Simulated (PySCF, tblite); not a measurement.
# C6H13BGaN: geometry, infrared bands and NMR shifts

What infrared bands and NMR shifts should C6H13BGaN (`C=C1C=[C](BC)[Ga@@H-]([NH3+])[CH2]1`) show?

Programs: tblite 0.8.0 and PySCF 2.14.0, with density-fitted response routines of our own. Each step states its level of theory. These are calculated values for one molecule in the gas phase, unless marked as measured. Atoms count from 0, in the outputs and in this text.

### Step 1. The molecule as given

22 atoms, charge 0, multiplicity 1; geometry from: force field or distance geometry start.

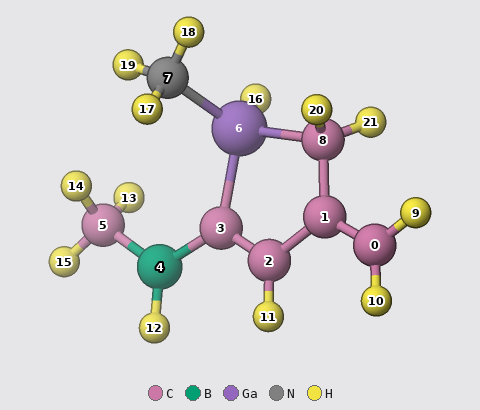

The starting geometry (carbon pink, boron teal, gallium purple, nitrogen grey, hydrogen yellow), atoms numbered; sticks join atoms by distance.

### Step 2. Optimising the geometry with GFN2-xTB

What the job is given:

```
{"job": {"kind": "relax", "xc": "GFN2-xTB", "basis": "xTB"}, "charge": 0, "multiplicity": 1}
C     -3.115000    -1.444500     0.109100
C     -1.949000    -0.823800     0.194900
C     -0.715900    -1.423600    -0.382900
C      0.411000    -0.738200    -0.257000
B      1.782900    -1.235600    -0.817600
C      3.098000    -0.367800    -0.646900
Ga     0.111400     0.901500     0.733500
N      0.393500     2.424000    -0.380400
C     -1.808600     0.486100     0.917100
H     -4.015600    -1.001500     0.550100
H     -3.220400    -2.392600    -0.404600
H     -0.762800    -2.370100    -0.912000
H      1.837600    -2.259400    -1.397700
H      3.315700    -0.228000     0.433900
H      2.963400     0.631600    -1.124100
H      3.956800    -0.888500    -1.105700
H      0.908500     0.978800     2.136400
H      0.158100     2.170100    -1.374300
H     -0.228200     3.207900    -0.069700
H      1.389900     2.724900    -0.322700
H     -2.428700     1.276200     0.420700
H     -2.093000     0.392100     1.987500
```

On the command line:

```
$ OMP_NUM_THREADS=1 python probes_run.py task.json out
```

One launch serves the whole session: the jobs run in the order shown.

The log of the run:

```text
step      E/eV     max force
  0    -671.88069    2.894
  1    -672.15256    1.823
  2    -672.29176    1.030
  3    -672.38589    0.802
  4    -672.47411    0.934
  5    -672.52963    0.742
  6    -672.57286    0.543
  7    -672.60502    0.554
  8    -672.63075    0.406
  9    -672.64479    0.267
 10    -672.65715    0.271
 11    -672.67046    0.263
 12    -672.68100    0.328
 13    -672.69063    0.280
 14    -672.69935    0.173
 15    -672.70636    0.169
 16    -672.71243    0.163
 17    -672.71830    0.196
 18    -672.72313    0.150
 19    -672.72639    0.104
 20    -672.72861    0.120
 21    -672.73054    0.117
 22    -672.73245    0.090
 23    -672.73409    0.078
 24    -672.73522    0.061
 25    -672.73598    0.057
 26    -672.73667    0.055
 27    -672.73746    0.066
 28    -672.73830    0.080
 29    -672.73905    0.062
 30    -672.73963    0.046
 31    -672.74013    0.054
 32    -672.74069    0.066
 33    -672.74140    0.078
 34    -672.74217    0.060
 35    -672.74276    0.050
 36    -672.74312    0.035
 37    -672.74337    0.033
 38    -672.74362    0.031
 39    -672.74386    0.029
 40    -672.74407    0.036
 41    -672.74427    0.039
 42    -672.74453    0.040
 43    -672.74490    0.049
 44    -672.74539    0.050
 45    -672.74588    0.050
 46    -672.74630    0.050
 47    -672.74664    0.041
 48    -672.74694    0.040
 49    -672.74720    0.036
 50    -672.74742    0.035
 51    -672.74768    0.038
 52    -672.74800    0.045
 53    -672.74839    0.053
 54    -672.74886    0.064
 55    -672.74942    0.069
 56    -672.75007    0.056
 57    -672.75070    0.058
 58    -672.75118    0.052
 59    -672.75153    0.043
 60    -672.75186    0.042
 61    -672.75226    0.050
 62    -672.75270    0.066
 63    -672.75309    0.052
 64    -672.75341    0.059
 65    -672.75368    0.066
 66    -672.75410    0.059
 67    -672.75462    0.050
 68    -672.75512    0.045
 69    -672.75544    0.059
 70    -672.75600    0.076
 71    -672.75669    0.083
 72    -672.75754    0.077
 73    -672.75829    0.069
 74    -672.75882    0.070
 75    -672.75928    0.083
 76    -672.75979    0.067
 77    -672.76081    0.050
 78    -672.76148    0.054
 79    -672.76253    0.073
 80    -672.76358    0.089
 81    -672.76537    0.108
 82    -672.76829    0.165
 83    -672.76748    0.259
 84    -672.77404    0.110
 85    -672.77704    0.086
 86    -672.78041    0.155
 87    -672.78220    0.105
 88    -672.78648    0.087
 89    -672.78896    0.106
 90    -672.79044    0.125
 91    -672.79172    0.071
 92    -672.79275    0.096
 93    -672.79413    0.092
 94    -672.79500    0.067
 95    -672.79679    0.068
 96    -672.79729    0.059
 97    -672.79775    0.050
 98    -672.79823    0.040
 99    -672.79875    0.038
100    -672.79927    0.053
101    -672.79977    0.063
102    -672.80036    0.063
103    -672.80111    0.062
104    -672.80193    0.052
105    -672.80254    0.064
106    -672.80295    0.048
107    -672.80330    0.042
108    -672.80388    0.035
109    -672.80454    0.049
110    -672.80533    0.063
111    -672.80620    0.075
112    -672.80738    0.086
113    -672.80901    0.089
114    -672.81088    0.088
115    -672.81316    0.076
116    -672.81470    0.077
117    -672.81560    0.069
118    -672.81679    0.076
119    -672.81791    0.090
120    -672.81908    0.090
121    -672.82040    0.093
122    -672.82192    0.116
123    -672.82312    0.175
124    -672.82571    0.142
125    -672.82860    0.113
126    -672.83132    0.082
127    -672.83341    0.121
128    -672.83507    0.106
129    -672.83699    0.098
130    -672.83914    0.105
131    -672.84081    0.102
132    -672.84280    0.120
133    -672.84471    0.106
134    -672.84677    0.088
135    -672.84832    0.089
136    -672.84938    0.083
137    -672.84972    0.119
138    -672.85107    0.107
139    -672.85182    0.053
140    -672.85248    0.042
141    -672.85294    0.038
142    -672.85327    0.038
143    -672.85360    0.037
144    -672.85390    0.032
145    -672.85419    0.036
146    -672.85449    0.044
147    -672.85485    0.052
148    -672.85537    0.057
149    -672.85607    0.058
150    -672.85684    0.055
151    -672.85757    0.046
152    -672.85822    0.049
153    -672.85875    0.047
154    -672.85916    0.040
155    -672.85953    0.048
156    -672.85987    0.037
157    -672.86023    0.036
158    -672.86050    0.036
159    -672.86085    0.038
160    -672.86117    0.037
161    -672.86148    0.033
162    -672.86176    0.037
163    -672.86203    0.033
164    -672.86232    0.026
165    -672.86265    0.037
166    -672.86306    0.041
167    -672.86351    0.041
168    -672.86402    0.045
169    -672.86461    0.055
170    -672.86536    0.061
171    -672.86612    0.063
172    -672.86678    0.050
173    -672.86723    0.040
174    -672.86761    0.048
175    -672.86794    0.054
176    -672.86829    0.039
177    -672.86855    0.033
178    -672.86873    0.037
179    -672.86892    0.039
180    -672.86919    0.038
181    -672.86952    0.040
182    -672.86983    0.033
183    -672.87007    0.036
184    -672.87025    0.037
185    -672.87045    0.034
186    -672.87071    0.043
187    -672.87096    0.041
188    -672.87113    0.028
189    -672.87120    0.017
190    -672.87125    0.019
191    -672.87129    0.018
192    -672.87134    0.019
193    -672.87139    0.017
194    -672.87144    0.017
195    -672.87150    0.021
196    -672.87158    0.019
197    -672.87165    0.022
198    -672.87172    0.022
199    -672.87178    0.018
200    -672.87183    0.018
201    -672.87190    0.021
202    -672.87197    0.025
203    -672.87206    0.024
204    -672.87218    0.026
205    -672.87235    0.035
206    -672.87256    0.042
207    -672.87279    0.035
208    -672.87301    0.030
209    -672.87320    0.029
210    -672.87336    0.029
211    -672.87350    0.026
212    -672.87365    0.023
213    -672.87384    0.036
214    -672.87408    0.041
215    -672.87432    0.042
216    -672.87454    0.030
217    -672.87474    0.031
218    -672.87490    0.029
219    -672.87501    0.022
220    -672.87509    0.017
221    -672.87514    0.017
222    -672.87519    0.012
223    -672.87524    0.015
224    -672.87527    0.016
225    -672.87532    0.020
226    -672.87539    0.028
227    -672.87550    0.029
228    -672.87563    0.026
229    -672.87578    0.026
230    -672.87590    0.032
231    -672.87603    0.033
232    -672.87620    0.032
233    -672.87640    0.029
234    -672.87655    0.028
235    -672.87666    0.036
236    -672.87676    0.026
237    -672.87685    0.019
238    -672.87693    0.017
239    -672.87700    0.025
240    -672.87708    0.026
241    -672.87717    0.027
242    -672.87729    0.026
243    -672.87745    0.034
244    -672.87769    0.048
245    -672.87800    0.048
246    -672.87839    0.053
247    -672.87869    0.045
248    -672.87906    0.065
249    -672.87936    0.038
250    -672.87971    0.038
251    -672.87994    0.059
252    -672.88026    0.043
253    -672.88042    0.029
254    -672.88052    0.021
255    -672.88058    0.034
256    -672.88064    0.028
257    -672.88072    0.023
258    -672.88082    0.014
259    -672.88085    0.011
260    -672.88087    0.011
261    -672.88088    0.007
```

Wall time 2.7 s (1 thread of Arm Neoverse V1, shared host); peak memory 0.18 GiB.

The steps of the relaxation: (not every step is listed)

```
step  energy from step 0 (eV)  largest force (eV/Å)
   0                   0.0000                2.8938
   1                  -0.2719                1.8227
   2                  -0.4111                1.0302
   3                  -0.5052                0.8025
   4                  -0.5934                0.9337
   5                  -0.6489                0.7424
   6                  -0.6922                0.5433
   7                  -0.7243                0.5536
   8                  -0.7501                0.4061
  32                  -0.8600                0.0658
  56                  -0.8694                0.0563
  80                  -0.8829                0.0895
 104                  -0.9212                0.0515
 128                  -0.9544                0.1057
 152                  -0.9775                0.0488
 176                  -0.9876                0.0395
 200                  -0.9911                0.0177
 224                  -0.9946                0.0163
 248                  -0.9984                0.0652
 256                  -1.0000                0.0279
 257                  -1.0000                0.0227
 258                  -1.0001                0.0136
 259                  -1.0002                0.0107
 260                  -1.0002                0.0108
 261                  -1.0002                0.0070
```

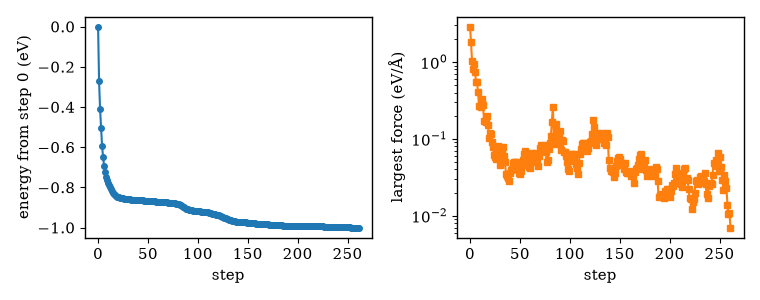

Energy and force, step by step.

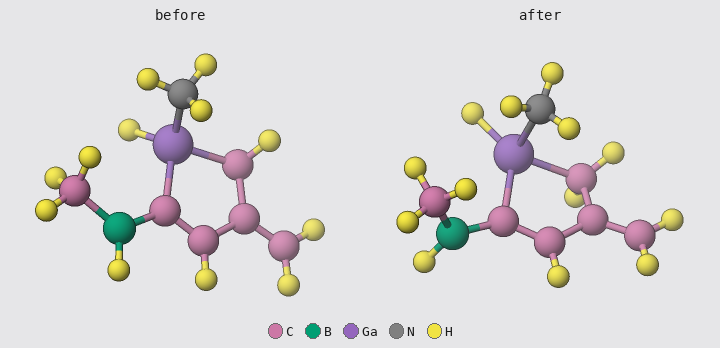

The geometry before (left) and after (right).

Distances of close pairs at the start and the end, largest changes first:

```
   bond  before (Å)  after (Å)  change (Å)
 Ga6–N7       1.907      2.240      +0.332
 C3–Ga6       1.939      2.048      +0.109
 Ga6–C8       1.973      2.040      +0.067
  C3–B4       1.563      1.508      -0.055
 N7–H17       1.052      1.018      -0.034
Ga6–H16       1.615      1.585      -0.030
 N7–H18       1.048      1.018      -0.030
 C8–H20       1.120      1.093      -0.027
```

The next job starts from the end point, and lists it.

(Part 1 of 2 ends here.)
